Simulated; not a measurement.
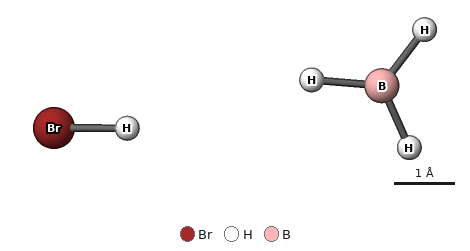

The structure (ball-and-stick view, seen at a tilt).

## BH₄Br: single-point calculation

The run: single-point calculation of BH₄Br, SMILES Br.B. Method and program: CCSD(T)/def2-SVPD, RHF.

Input file:
```yaml
crystal:
  periodic: [false, false, false]
  atoms:
    - symbol: Br
      position_ang: [-0.594900, 0.214950, -0.300840]
    - symbol: H
      position_ang: [0.594900, -0.214950, 0.300840]
    - symbol: B
      position_ang: [3.995060, -2.735110, -2.156000]
    - symbol: H
      position_ang: [5.094840, -2.331020, -2.383140]
    - symbol: H
      position_ang: [3.095530, -1.965220, -2.005890]
    - symbol: H
      position_ang: [3.794810, -3.909140, -2.079220]
basis:
  gaussian:
    orbitals: def2-SVPD
correlation:
  method: ccsd_t
  frozen_orbitals: {B: 1, Br: 9, H: 0}
scf:
  omitted_lower_state_checks: [cluster_reference, increment]
```

Run on 1 thread of Intel Xeon @ 2.50GHz (Skylake/Cascade Lake), 189 GiB of memory available, shared host.

Run as:
```bash
dft run in.yaml --threads 1 --pin off --max-ram 2610MiB --events-out events.jsonl --progress --plain --runs-dir runs
```

What the program printed:
```
Functional definition: HF
  name "HF"
  exchange = exact_x
  correlation = 0
these checks for a lower state are left out or cut short: cluster_reference, increment
910 factors; integrals over basis functions are off by at most 1.2e-3 eV
mean field evaluation 1: about -70723.2037 eV, gradient 1.3e1 eV
mean field evaluation 2: about -70723.2536 eV, gradient 1.3e1 eV
mean field evaluation 4: about -70724.0193 eV, gradient 1.6e0 eV
mean field evaluation 8: about -70724.0287 eV, gradient 1.0e-1 eV
mean field -70724.02880771 eV, -2599.0601202148 hartree, gradient 1.2e-6 eV, S^2 0.000000; 0 other end points of the search recorded, 0 dependent functions left out
10 core orbitals not correlated: weight in the atoms' cores, before any rotation towards them, 1.000 or more for the frozen orbitals, at most 0.000 for the correlated occupied ones
reference -70724.02880771 eV, -2599.0601202148 hartree; 12, 12 occupied and 71, 71 virtual orbitals, 910 factors
second order -9.39340549 eV of doubles, -0.00000000 eV of singles
cycle   1  -9.92232015 eV  change   -5.3e-1 eV  update   6.0e-2
cycle   2  -10.22127210 eV  change   -3.0e-1 eV  update   1.8e-2
cycle   3  -10.22637731 eV  change   -5.1e-3 eV  update   4.5e-3
cycle   4  -10.22574810 eV  change    6.3e-4 eV  update   1.1e-3
cycle   5  -10.22591217 eV  change   -1.6e-4 eV  update   2.4e-4
cycle   6  -10.22572952 eV  change    1.8e-4 eV  update   7.4e-5
cycle   7  -10.22574219 eV  change   -1.3e-5 eV  update   2.3e-5
perturbative correction -0.19562645 eV, -0.0071891395 hartree
Total energy: -70734.45017635 eV, -2599.4430984485 hartree
Checks for a lower state left out: cluster_reference, increment
```

Results in brief:

| quantity | value |
| --- | --- |
| outcome | converged |
| total energy | −2599.443098 hartree |
| SCF energy | −2599.060120 hartree |
| MP2 energy | −2599.405321 hartree |
| CCSD energy | −2599.435909 hartree |
| correlation energy | −0.382978 hartree |
| (T) correction | −0.007189 hartree |
| basis functions | 93 |
| T1 diagnostic | 0.005 |
| SCF solution under orbital rotations | stable |
| wall time | 11 s |
| peak memory | 0.33 GiB |
